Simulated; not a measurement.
Abstraction of F: C3H5F3 + C3H7O → C3H5F2 + C3H7FO

Species: C3H5F3 (1,2,2-trifluoropropane) `CC(F)(F)CF`, singlet; C3H7O `[CH2]COC`, doublet; C3H5F2 `C[C](F)CF`, doublet; C3H7FO (2-fluoroethyl methyl ether) `COCCF`, singlet. A radical takes F: the energy is the difference in strength between two C–F bonds in different surroundings.

Shapes, held fixed at every level: PBE0-D4/def2-TZVP. Flexible molecules stand in one conformer, not always the lowest. Programs: an electronic-structure code. The zero-point and thermal change to 298 K, harmonic and unscaled (PBE0-D4/def2-TZVP), is +7.3 kJ/mol.

```tsv
level	kind	ΔH(298 K) (kJ/mol)	less CCSD(T)/CBS estimate	core time (sum over the molecules)
MP2/def2-TZVPP	perturbation theory	+40.3	+3.6	–
SPW92/def2-TZVPP	LDA	+23.4	-13.3	24 s
r2SCAN-D4/def2-TZVPP	meta-GGA	+34.5	-2.2	78 s
PBE0-D4/def2-TZVPP	global hybrid	+27.8	-8.9	60 s
wB97X-V/def2-TZVPP	range-separated hybrid	+29.7	-7.0	2.2 min
CCSD(T)/def2-SVP	coupled cluster or CI	+44.2	+7.5	2.7 min
CCSD(T)/CBS estimate	coupled cluster or CI	+36.7	0.0	68 min
```

The highest level, CCSD(T)/CBS estimate, gives ΔH(298 K) = +36.7 kJ/mol; the levels span +23.4 to +44.2. The column of differences is taken from that level and isn't an error. No measured value is set beside it here. Open shells run unrestricted. The CBS estimate extrapolates MP2 from def2-TZVPP and def2-QZVPP and adds CCSD(T) − MP2 in the triple-zeta set, cores frozen. Core time is wall time times threads, on shared x86 and Arm servers, and rough.

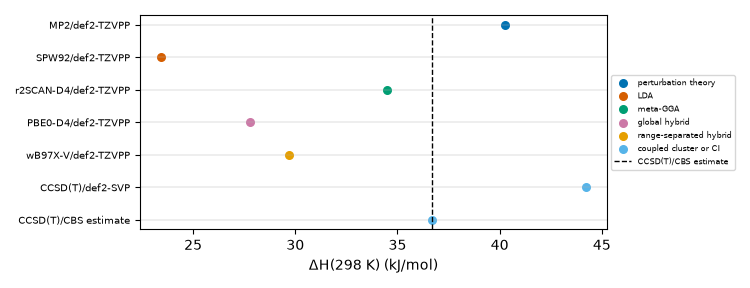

The values of the table, level by level.

Cost: 28 of the runs behind this (inputs of 10 to 12 atoms) needed 1 s to 9.5 min of wall time each (median 7.8 s), on 2 to 4 threads of Arm Neoverse V1 or Arm Neoverse V2 (where recorded), plus one NVIDIA H100 GPU for one of the runs. Some hosts and some GPUs were shared, and the program was a development build.
